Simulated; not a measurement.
# NbB2/AlN/Cd: conductance for both polarities, part 4 of 7

Aim: does the conductance of NbB2/AlN/Cd change when the barrier's polarity is reversed? The lower electrode is NbB2 AlB2(0001), the upper one Cd hcp(0001); the barrier is AlN wurtzite(0001) (whole bilayers). In the first transport cell, after relaxation, the nearest pair of electrode and barrier is Nb–N at 2.61 Å, at a slant, at the lower face and Cd–Al at 3.12 Å, at a slant, at the upper one. All share a net of side 3.12 Å, which strains the lower electrode by +0.3 %, the upper one by +3.0 % and the barrier by -0.3 %, against typed lattice constants near PBE's. The first steps treat the bulk electrodes alone.

PBE DFT, plane waves, PAW files (the session's first sound run).

So far. Step 4 (Relaxing the interfaces, box 41.1 Å, polarity N face on …): The largest force component on a free atom ends at 0.0046 eV/Å. The work functions of the outer faces are 6.22 and 3.92 eV.

### Step 5. The open system: T(E), polarity N face on the lower electrode, gap between the electrodes 12.69 Å

This step: PBE DFT, plane waves, PAW files; ballistic transmission by layer matching between semi-infinite leads.

System of this step: NbB2/AlN/Cd. The cell holds 35 atoms: 6 Nb, 10 B, 4 N, 4 Al and 11 Cd. Its edges and angles: a = 3.120 Å, b = 3.120 Å, c = 69.799 Å, α = 90.0°, β = 90.0°, γ = 120.0°. Regions: left electrode, 16 atoms (6 Nb and 10 B); barrier, 8 atoms (4 N and 4 Al); right electrode, 11 atoms (11 Cd). Vacuum lies along c.

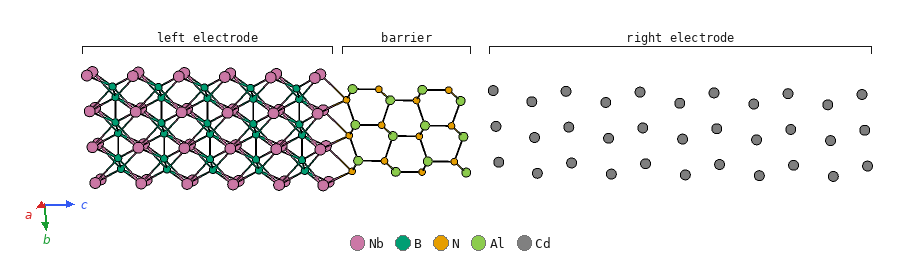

The cell of this step (niobium pink, boron teal, nitrogen orange, aluminium green, cadmium grey). 1×3×1 cells are drawn. Some periodic images of atoms are drawn too.

The relaxed core is set between ideal electrode layers (this cell holds 8 atomic planes between the electrodes; where that differs from the relaxed slab, whole periods were copied in or cut out without a new relaxation), which the solver continues as semi-infinite leads. A wide energy window on a coarse mesh (12×12) shows where the Fermi level lies against the barrier's bands; the projected density of states shows how far the metals' states reach in.

File input.yaml:

```yaml
crystal:
  lattice:
    - [3.12, 0.0, 0.0]
    - [-1.56, 2.7019992598, 0.0]
    - [0.0, 0.0, 69.7988720238]
  atoms:
    - { symbol: Nb, position: [0.0, 0.0, 0.1002881536] }
    - { symbol: B, position: [0.33333333, 0.66666667, 0.1240770769] }
    - { symbol: B, position: [0.66666667, 0.33333333, 0.1240770769] }
    - { symbol: Nb, position: [0.0, 0.0, 0.1478660002] }
    - { symbol: B, position: [0.33333333, 0.66666667, 0.1716549235] }
    - { symbol: B, position: [0.66666667, 0.33333333, 0.1716549235] }
    - { symbol: Nb, position: [0.0, 0.0, 0.1954438468] }
    - { symbol: B, position: [0.33333333, 0.66666667, 0.2192327701] }
    - { symbol: B, position: [0.66666667, 0.33333333, 0.2192327701] }
    - { symbol: Nb, position: [0.0, 0.0, 0.2430216934] }
    - { symbol: B, position: [0.33333333, 0.66666667, 0.2668106167] }
    - { symbol: B, position: [0.66666667, 0.33333333, 0.2668106167] }
    - { symbol: Nb, position: [0.0, 0.0, 0.29059954] }
    - { symbol: B, position: [0.33333333, 0.66666667, 0.3143884633] }
    - { symbol: B, position: [0.66666667, 0.33333333, 0.3143884633] }
    - { symbol: Nb, position: [0.0, 0.0, 0.3362167647] }
    - { symbol: "N", position: [0.33333333, 0.66666667, 0.3633078838] }
    - { symbol: Al, position: [0.66666667, 0.33333333, 0.3724264733] }
    - { symbol: "N", position: [0.66666667, 0.33333333, 0.3996866958] }
    - { symbol: Al, position: [0.33333333, 0.66666667, 0.4084685385] }
    - { symbol: "N", position: [0.33333333, 0.66666667, 0.4357395548] }
    - { symbol: Al, position: [0.66666667, 0.33333333, 0.4445631389] }
    - { symbol: "N", position: [0.66666667, 0.33333333, 0.4719186543] }
    - { symbol: Al, position: [0.33333333, 0.66666667, 0.4813963396] }
    - { symbol: Cd, position: [0.66666667, 0.33333333, 0.5179722478] }
    - { symbol: Cd, position: [0.33333333, 0.66666667, 0.5550661606] }
    - { symbol: Cd, position: [0.66666667, 0.33333333, 0.5933601257] }
    - { symbol: Cd, position: [0.33333333, 0.66666667, 0.6316540908] }
    - { symbol: Cd, position: [0.66666667, 0.33333333, 0.6699480559] }
    - { symbol: Cd, position: [0.33333333, 0.66666667, 0.7082420209] }
    - { symbol: Cd, position: [0.66666667, 0.33333333, 0.746535986] }
    - { symbol: Cd, position: [0.33333333, 0.66666667, 0.7848299511] }
    - { symbol: Cd, position: [0.66666667, 0.33333333, 0.8231239162] }
    - { symbol: Cd, position: [0.33333333, 0.66666667, 0.8614178813] }
    - { symbol: Cd, position: [0.66666667, 0.33333333, 0.8997118464] }
kpoints:
  mp_grid: { grid: [12, 12, 1] }
scf:
  occupations: { method: fermi_dirac, width: 0.1 }
  max_iter: 150
hamiltonian:
  xc: pbe
output:
  transmission:
    kmesh: [12, 12]
    e_range: [-3, 3]
    de: 0.1
    leads: [[6, 9], [29, 31]]
  dos: { projected: true, e_range: [-6, 5], de: 0.05 }
  write_potential: true
  write_density: true
  volumetric_format: npy
  elf: true
```

Started as:

```bash
> dft run input.yaml --threads 4 --pin off --max-ram 10240MiB --backend cpu --events-out ev --progress --plain --runs-dir out
```

Numbers of over 12 decimals in the logs are rounded to 6 here.

Log:

```text
[...]
Crystal: 35 atoms, lattice volume = 588.421 Å³
Basis set: ecut = 420 eV, 11429 PW (Γ)
Bands: 216, of which v1, the nominal top of the filled ones, is band 180 counted from 1 (179 counted from 0)
Symmetry: 6 space group operations
[...]
k-points: 19 of 144 (time reversal used)
[...]
SCF iter   1: F=—  HF=-123377.250587 eV  |F-HF|=—  |Δ(HF+E_count)|=         —  Δρ=9.37e-3  dr2=1.90e2  ethr=1.77e-3  ⟨swp⟩=9.7  Hψ=18332  notcnv=0  defer=74
[...]
SCF iter  10: F=-123376.769463 eV  HF=-123376.769463 eV  |F-HF|=4.39e-8  |Δ(HF+E_count)|=   1.45e-8  Δρ=1.25e-6  dr2=5.70e-8  ethr=2.78e-11  ⟨swp⟩=15.7  Hψ=15822  notcnv=0
SCF 1 converged in 10 iterations: F = -123376.769463 eV  dr2 = 5.70e-8
[...]
transmission: 103 of 1026 steps passed
transmission: 207 of 1026 steps passed
[...]
transmission: 1026 of 1026 steps passed
WARN: The output density's exchange-correlation potential varies sharply where the density is thin. Do not read a vacuum level from v_tot or v_xc, or from such a field of the output density. On a cell that repeats whose density bears no net charge and no dipole along the vacuum's axis use v_es (v_loc + v_h of the components); under efield.dipole_correction with no amplitude use v_es + v_field, which holds any externa [...]
SCF converged after 10 iterations
Free energy (F): -123376.769463 eV
[...]
Internal energy: -123376.384589 eV  (E = F + TS)
E sigma→0 (E₀):  -123376.577026 eV
Entropy (-TS):   -0.384874 eV (-10.996 meV/atom)
Fermi energy:    11.545876 eV
[...]
--- Band table (eV; the first three rows and the last of 19) ---
  k-point 0: bands = [... 176 lower, 10.2403, 10.2403, 10.5107, 10.6150, 10.6150, 10.8388, 10.8388, 11.0278, ... 32 higher]
  k-point 1: bands = [... 176 lower, 10.3759, 10.4010, 10.5238, 10.6646, 10.7942, 10.8263, 10.9778, 10.9953, ... 32 higher]
  k-point 2: bands = [... 176 lower, 10.1080, 10.5777, 10.9188, 10.9830, 11.0414, 11.1190, 11.2368, 11.4088, ... 32 higher]
  k-point 18: bands = [... 176 lower, 11.6193, 11.7385, 11.7808, 11.8270, 11.8391, 12.0232, 12.1504, 12.1880, ... 32 higher]
--- Transmission ---
  basis      : 73 plane waves across, 54 finite elements along
  points     : 19, standing for a mesh of 12 x 12
  energies   : 61 from -3.000000 to 3.000000 eV about the Fermi level, 0.100000 eV apart; the leads are filled to 0.000000 eV, and channels, transmission and decay are at 0.000000 eV
  crystal 0  : Nb1B2, at the sites [6, 9], period 3.3209 Å, over 16.60 Å; its Hamiltonian steps by up to 31.5 meV: too much for a lead, lay more layers or, if its atoms are ordered, name the step of that order
    offset         : up to 0.0000 Å between an atom of the period and one for which it stands
    channels       : 1.326389e0 a spin
    conductance    : none, the energies end too early or step too widely for 300 K: set another output.transmission.e_range or a lower de, or, where they end at an eighth of basis.ecutwfc, a higher one
    slowest decay  : 0.0582 /Å at (0.3333, 0.3333)
  crystal 1  : Cd2, at the sites [29, 31], period 5.3458 Å, over 26.73 Å; its Hamiltonian steps by up to 10.3 meV
[...]
channels       : 1.006944e0 a spin
[...]
slowest decay  : 0.0104 /Å at (0.4167, 0.1667)
  junction   : crystal 0 to crystal 1, 16.71 to 46.12 Å
    transmission   : 7.691512e-4 a spin
[...]
```

The job ended after 3.1 min (4 threads of Arm Neoverse V2, shared host; peak memory 4.2 GiB; 12 min of CPU time).

This step gave:

```
free energy                                         : -123376.7695 eV
Fermi energy                                        : 11.55 eV
level to which the leads are filled                 : 0 eV from the Fermi level
transmission at the Fermi level (a spin, zone mean) : 7.69e-4
channels of the lower lead                          : 1.326
channels of the upper lead                          : 1.007
potential step in the lower lead                    : 31.5 meV
potential step in the upper lead                    : 10.3 meV
```

One spin. Transmission, zone mean against energy, zero at the Fermi level:

| energy (eV) | transmission, zone mean |
| --- | --- |
| -3.000 | 0.00254 |
| -2.500 | 8.0e-4 |
| -2.000 | 7.7e-5 |
| -1.500 | 1.2e-4 |
| -1.000 | 2.0e-4 |
| -0.500 | 6.2e-4 |
| 0.000 | 7.7e-4 |
| 0.500 | 0.0227 |
| 0.600 | 0.0380 |
| 1.000 | 0.00543 |
| 1.500 | 0.0207 |
| 1.600 | 0.0394 |
| 2.000 | 0.0536 |
| 2.500 | 0.0891 |
| 3.000 | 0.257 |

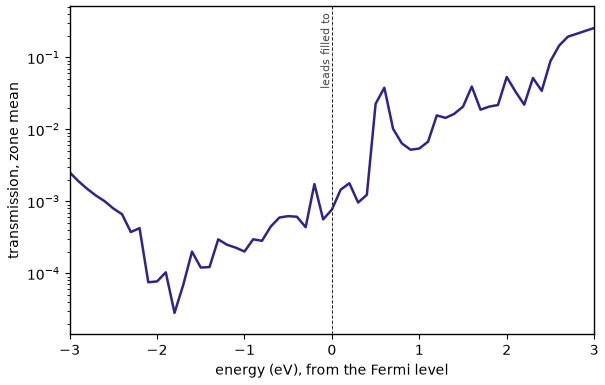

Transmission, zone mean against energy.

One spin. Table of open channels, zone mean by energy, zero at the Fermi level:

| energy (eV) | lower lead | upper lead |
| --- | --- | --- |
| -3.000 | 0.604 | 0.840 |
| -2.500 | 0.646 | 0.854 |
| -2.000 | 0.229 | 0.924 |
| -1.500 | 0.312 | 1.01 |
| -1.000 | 0.701 | 0.799 |
| -0.500 | 1.08 | 0.743 |
| 0.000 | 1.33 | 1.01 |
| 0.500 | 1.88 | 0.924 |
| 1.000 | 1.91 | 1.22 |
| 1.500 | 1.95 | 1.38 |
| 2.000 | 1.89 | 1.34 |
| 2.500 | 2.08 | 1.49 |
| 3.000 | 1.81 | 1.51 |

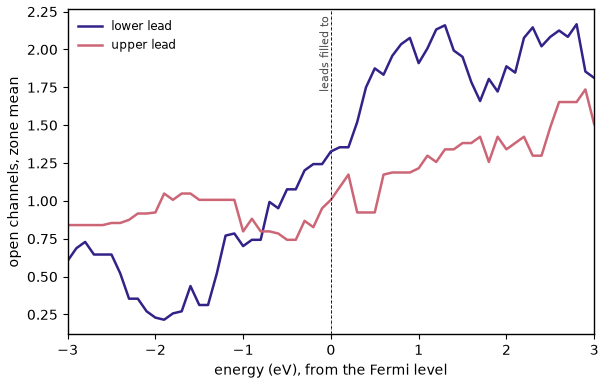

Open channels, zone mean, plotted against energy.

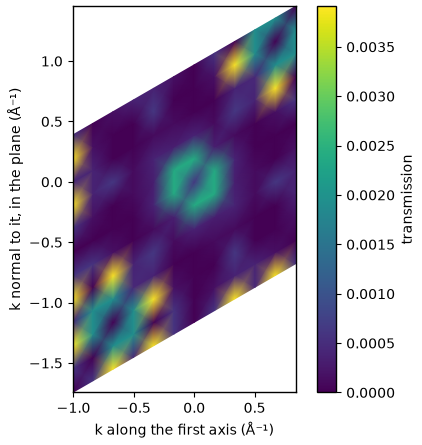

Transmission over k1 and k2. At 0.0000 eV from the Fermi level.

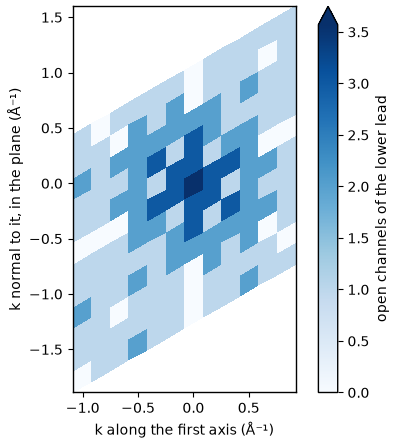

Open channels of the lower lead over k1 and k2. At 0.0000 eV from the Fermi level.

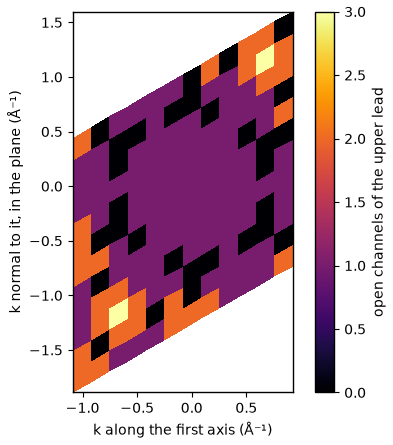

Open channels of the upper lead over k1 and k2. At 0.0000 eV from the Fermi level.

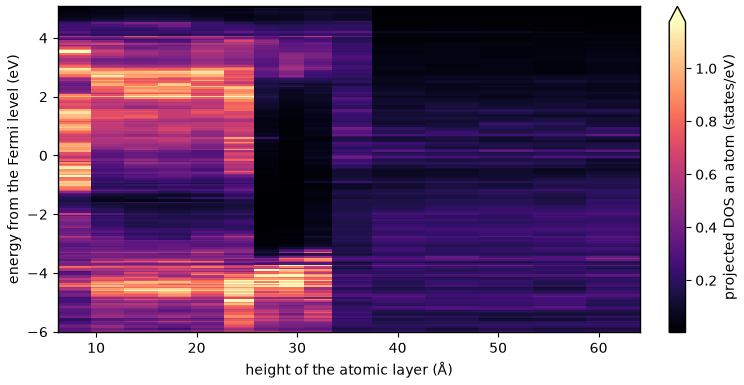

Projected DOS an atom over height of the atomic layer and energy from the Fermi level. Layers: Nb B2 Nb B2 Nb B2 Nb B2 Nb B2 Nb N Al N Al N Al N Al Cd Cd Cd Cd Cd Cd Cd Cd Cd Cd Cd; projections on atoms miss part of the total, and the computed bands can run out at the top of the range; a column is the mean of 2 neighbouring layers, the last of those left over.

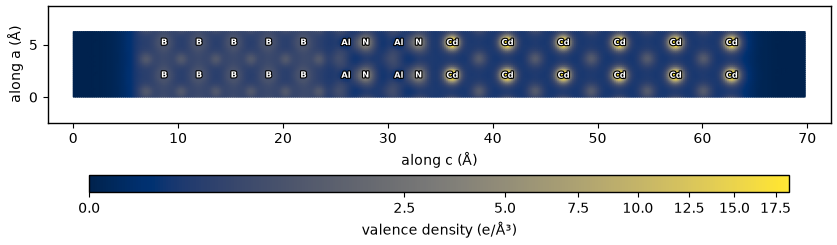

Valence density in the ca plane at fractional y = 0.333, with atoms of B and Al and N and Cd within 0.2 Å of it. It is the smooth field of the valence electrons, not physical close to the nuclei. The colour scale is stretched toward low values.

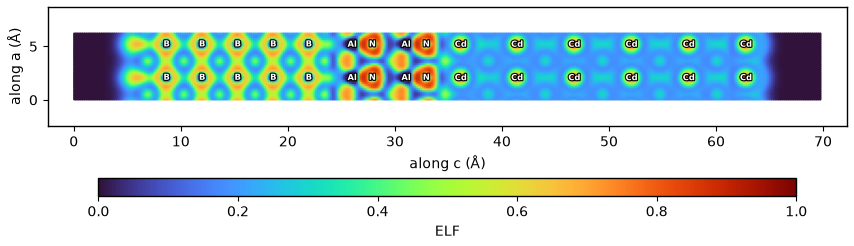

ELF in the ca plane at fractional y = 0.333, with atoms of B and Al and N and Cd within 0.2 Å of it. It is the smooth field of the valence electrons, not physical close to the nuclei.

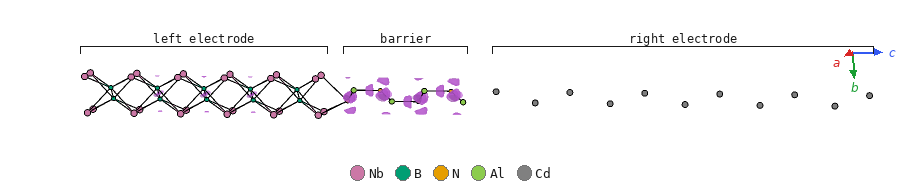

Surface of ELF = 0.83.

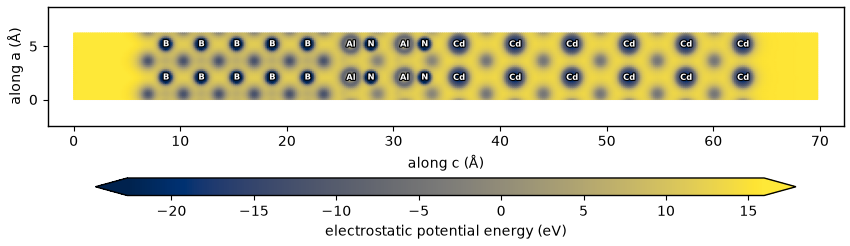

Electrostatic potential energy in the ca plane at fractional y = 0.333, with atoms of B and Al and N and Cd within 0.2 Å of it. With pseudopotentials it is smooth inside the atoms' cores, unlike the true potential.

At the Fermi level the transmission is 7.7e-4, as a zone mean for one spin on this coarse mesh. At the Fermi level the layers of this cell's barrier hold from 0.0083 to 0.32 states an eV and atom. In the worse lead the potential repeats within 32 meV, which the program flags as too much for a lead, so G carries that doubt.

### Step 6. Conductance, polarity N face on the lower electrode, gap between the electrodes 12.69 Å

The conductance needs T(E) within ten thermal energies of the Fermi level, on steps under 1.5 kT, and a finer mesh (30×30), since the current can rest on few wavevectors.

Changes to input.yaml since step 5:

```diff
@@ -50,10 +50,5 @@
   transmission:
-    kmesh: [12, 12]
-    e_range: [-3, 3]
-    de: 0.1
+    kmesh: [30, 30]
+    e_range: [-0.26, 0.27]
+    de: 0.0375
     leads: [[6, 9], [29, 31]]
-  dos: { projected: true, e_range: [-6, 5], de: 0.05 }
-  write_potential: true
-  write_density: true
-  volumetric_format: npy
-  elf: true
```

Log:

```text
[...]
Crystal: 35 atoms, lattice volume = 588.421 Å³
Basis set: ecut = 420 eV, 11429 PW (Γ)
Bands: 216, of which v1, the nominal top of the filled ones, is band 180 counted from 1 (179 counted from 0)
Symmetry: 6 space group operations
[...]
k-points: 19 of 144 (time reversal used)
[...]
SCF iter   1: F=—  HF=-123377.250587 eV  |F-HF|=—  |Δ(HF+E_count)|=         —  Δρ=9.37e-3  dr2=1.90e2  ethr=1.77e-3  ⟨swp⟩=9.7  Hψ=18332  notcnv=0  defer=74
[...]
SCF iter  10: F=-123376.769463 eV  HF=-123376.769463 eV  |F-HF|=4.39e-8  |Δ(HF+E_count)|=   1.45e-8  Δρ=1.25e-6  dr2=5.70e-8  ethr=2.78e-11  ⟨swp⟩=15.7  Hψ=15822  notcnv=0
SCF 1 converged in 10 iterations: F = -123376.769463 eV  dr2 = 5.70e-8
[...]
transmission: 480 of 4732 steps passed
transmission: 948 of 4732 steps passed
[...]
transmission: 4732 of 4732 steps passed
SCF converged after 10 iterations
Free energy (F): -123376.769463 eV
[...]
Internal energy: -123376.384589 eV  (E = F + TS)
E sigma→0 (E₀):  -123376.577026 eV
Entropy (-TS):   -0.384874 eV (-10.996 meV/atom)
Fermi energy:    11.545876 eV
[...]
--- Band table (eV; the first three rows and the last of 19) ---
  k-point 0: bands = [... 176 lower, 10.2403, 10.2403, 10.5107, 10.6150, 10.6150, 10.8388, 10.8388, 11.0278, ... 32 higher]
  k-point 1: bands = [... 176 lower, 10.3759, 10.4010, 10.5238, 10.6646, 10.7942, 10.8263, 10.9778, 10.9953, ... 32 higher]
  k-point 2: bands = [... 176 lower, 10.1080, 10.5777, 10.9188, 10.9830, 11.0414, 11.1190, 11.2368, 11.4088, ... 32 higher]
  k-point 18: bands = [... 176 lower, 11.6193, 11.7385, 11.7808, 11.8270, 11.8391, 12.0232, 12.1504, 12.1880, ... 32 higher]
--- Transmission ---
  basis      : 73 plane waves across, 52 finite elements along
  points     : 91, standing for a mesh of 30 x 30
  filling    : by the input's occupations and mesh, since the crystals that have channels conduct as metals do. If one of these is a semiconductor, that mesh has misplaced its level
[...]
filled         : 31.5 meV under the level at which it is neutral
    channels       : 1.318889e0 a spin
    conductance    : 1.2257e15 S/m² at 300 K; may be off by some 0.0 % by where its bands' edges are placed, 5.4 % from the k-mesh, 0.9 % from the distance to neutral
    slowest decay  : 0.0565 /Å at (0.3333, 0.3333)
[...]
filled         : 6.4 meV under the level at which it is neutral
    channels       : 9.344444e-1 a spin
[...]
slowest decay  : 0.0074 /Å at (0.2000, 0.1333)
  junction   : crystal 0 to crystal 1, 16.71 to 46.12 Å
    transmission   : 7.739150e-4 a spin
    conductance    : 6.5754e11 S/m² at 300 K (9.9493e11 on every other point, 6.6542e11 on every other energy)
    error estimate : 1.2 % from the energy spacing and 0.1 % from band edges of the leads and from resonances (wavevectors taken as independent; lower de), 35.4 % from the k-mesh, 26.9 % from the steps of its leads' Hamiltonians or their offsets (lay more layers), 4.0 % from the distance to neutral
    resistance     : 1.5198e0 Ω µm² beyond half of each lead's own
```

Wall time 3.6 min (4 threads); peak memory 3.6 GiB.

This step gave:

```
transmission at the Fermi level (a spin, zone mean) : 7.74e-4
channels of the lower lead                          : 1.319
channels of the upper lead                          : 0.9344
ballistic conductance of the lower lead             : 1.23e15 S/m²
ballistic conductance of the upper lead             : 8.55e14 S/m²
junction conductance                                : 6.58e11 S/m²
error estimates by source, in the log's order       : 1.2, 0.1, 35.4, 26.9, 4 %
resistance-area product beyond the leads            : 1.520 Ω um²
```

One spin. Transmission, zone mean against energy, zero at the Fermi level:

| energy (eV) | transmission, zone mean |
| --- | --- |
| -0.260 | 5.9e-4 |
| -0.223 | 8.1e-4 |
| -0.185 | 5.3e-4 |
| -0.147 | 4.7e-4 |
| -0.110 | 5.1e-4 |
| -0.072 | 6.1e-4 |
| -0.035 | 6.4e-4 |
| 0.003 | 7.7e-4 |
| 0.040 | 7.3e-4 |
| 0.077 | 7.9e-4 |
| 0.115 | 8.4e-4 |
| 0.152 | 9.1e-4 |
| 0.190 | 0.00112 |
| 0.228 | 0.00116 |
| 0.265 | 0.00145 |

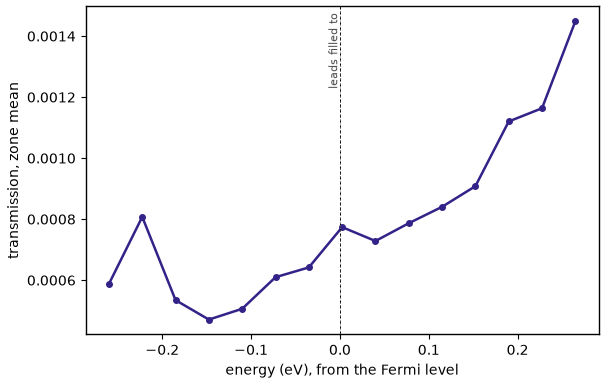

Transmission, zone mean, plotted against energy.

One spin. The open channels, zone mean by energy, zero at the Fermi level:

| energy (eV) | lower lead | upper lead |
| --- | --- | --- |
| -0.260 | 1.15 | 0.799 |
| -0.223 | 1.13 | 0.792 |
| -0.185 | 1.19 | 0.832 |
| -0.147 | 1.24 | 0.826 |
| -0.110 | 1.28 | 0.866 |
| -0.072 | 1.33 | 0.852 |
| -0.035 | 1.35 | 0.892 |
| 0.003 | 1.32 | 0.934 |
| 0.040 | 1.35 | 0.981 |
| 0.077 | 1.39 | 0.961 |
| 0.115 | 1.38 | 0.921 |
| 0.152 | 1.44 | 0.908 |
| 0.190 | 1.47 | 0.954 |
| 0.228 | 1.45 | 0.981 |
| 0.265 | 1.54 | 0.981 |

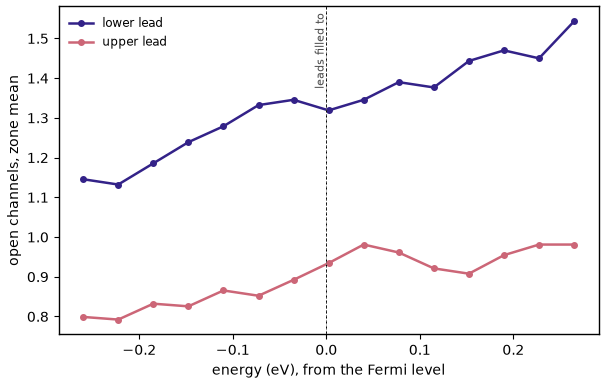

Open channels, zone mean against energy.

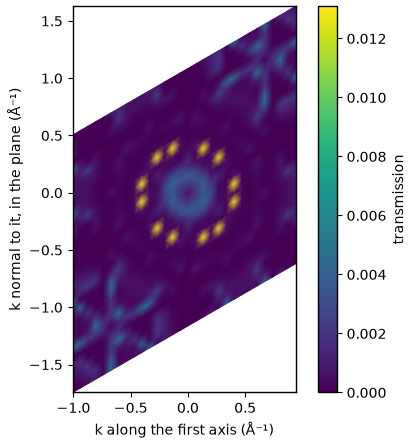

Transmission over k1 and k2. At 0.0025 eV from the Fermi level.

G = 6.6e11 S/m² (1/G = 1.52 Ω µm²). The largest error estimate is 35 %, from the mesh across the current. In the worse lead the potential repeats within 32 meV, which the program flags as too much for a lead, so G carries that doubt. By hand, Landauer's formula with T at one energy: G = (e²/h) ΣT / A = 3.874e-5 S × 0.00155 / 8.430 Å² = 7.1e11 S/m², with T summed over both spins. The printed value averages T over the Fermi window and is 0.92 times this.

[end of part 4 of 7]

[Logs are printed without paths, hosts, clocks, repeated set-up lines and the standing remarks that a program may print on its own settings, such as how far it seeks lower states.]

[Hosts, paths, dates, database ids (printed as entryN), source tags and the programs' standing remarks are cut or masked in the printed files.]
